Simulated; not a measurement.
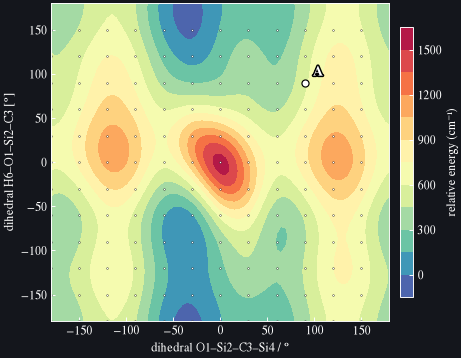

CH₇ClOSi₂, SMILES O[SiH2]C[SiH2]Cl. 
- The first coordinate is: dihedral O1–Si2–C3–Si4; the second: dihedral H6–O1–Si2–C3.
- Nothing is relaxed (all other coordinates rigid).
- Grid: 12 × 12 points.
- Energies are in cm⁻¹, from the relaxed molecule at the same level.
- These are results of RHF/def2-SVP, not measurements.

The picture shows filled contours, dots at the grid points, the point A. Between grid points the surface is interpolated.

Is A at rest? If not, where is it pushed?

A, at dihedral O1–Si2–C3–Si4 = 90°, dihedral H6–O1–Si2–C3 = 90°, is not a stationary point. The computed force is 12 cm⁻¹ for each degree towards smaller values of dihedral O1–Si2–C3–Si4 and 1.8 cm⁻¹ for each degree towards larger values of dihedral H6–O1–Si2–C3.

The run behind this (12 atoms in its input) took 9.6 min of wall time on one thread of Arm Neoverse V1. The host was shared, and the program was a development build.
